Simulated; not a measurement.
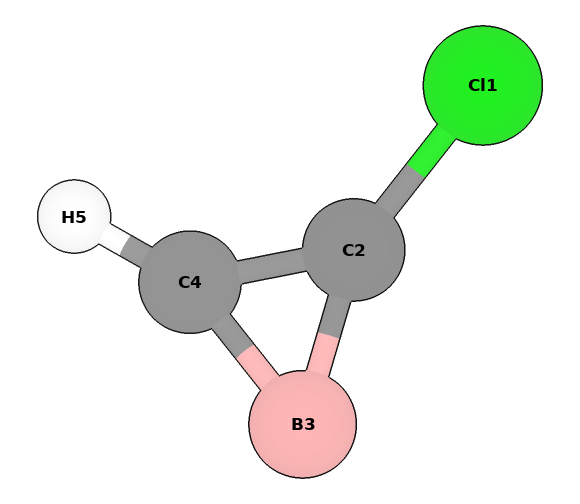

Numbered structure. The species is neutral and a spin doublet. The computed structure is the end point of a PBE0-D4/def2-TZVP optimisation. No frequency run is at hand to confirm it as a minimum.

Question: Which bond is the longest?

Answer: Cl1–C2, 1.682 Å.

Question: What is the dihedral angle Cl1–C2–B3–C4?

Answer: 180° in size, that is anti.

Cost: the PBE0-D4/def2-TZVP run behind this (5 atoms in its input) took 27 s of wall time on 2 threads of Arm Neoverse V1. The host was shared, so the time is rough. The program was a development build.
